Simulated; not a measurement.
**CH2P2 (SMILES P#CP): the vertical ionisation energy, rung by rung**

The species is CH2P2 (5 atoms), meant as a singlet with charge 0. As SMILES, `P#CP`. Geometry: relaxed at GFN2-xTB.

Each level gives the vertical ionisation energy (to the doublet cation) (eV). The values are calculated.

```csv
level,kind,program,value (eV),CPU time (all runs)
HF/STO-3G,Hartree–Fock,unnamed code,5.33,0.97 s
PBE/STO-3G,GGA,unnamed code,6.47,4.1 s
r2SCAN/STO-3G,meta-GGA,unnamed code,6.55,12 s
PBE0/STO-3G,global hybrid,unnamed code,6.59,4.6 s
CAM-B3LYP/STO-3G,range-separated hybrid,unnamed code,6.62,5.3 s
HSE06/STO-3G,range-separated hybrid,unnamed code,6.58,5.4 s
B2PLYP/STO-3G,double hybrid,unnamed code,6.51,6.4 s
RPA@PBE/STO-3G,RPA,unnamed code,5.47,6 s
CCSD/STO-3G,coupled cluster or CI,unnamed code,6.00,1.2 s
CCSDTQ/STO-3G,coupled cluster or CI,unnamed code,5.96,93 s
```

The values span 5.33 to 6.62 eV. Spin contamination of the reference (⟨S²⟩ at least 0.1 too high) touches HF/STO-3G, CCSD/STO-3G, CCSDTQ/STO-3G. All rows use very small basis sets, so none should be taken for the real molecule's value. CPU times are rough (shared hosts).

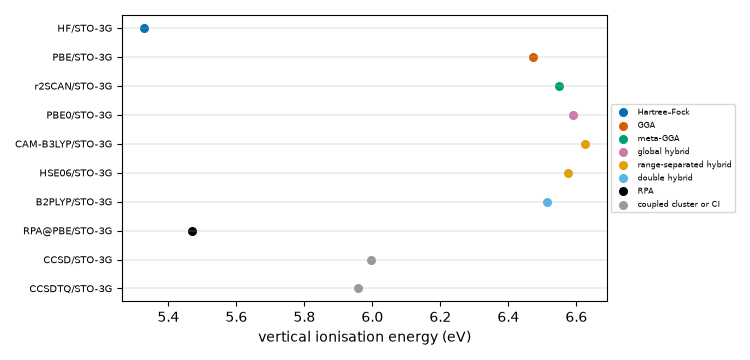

The values of the table, level by level.

Hardware for the timed run behind this: one thread of Arm Neoverse V1. The machine was shared, and the program was a development build.
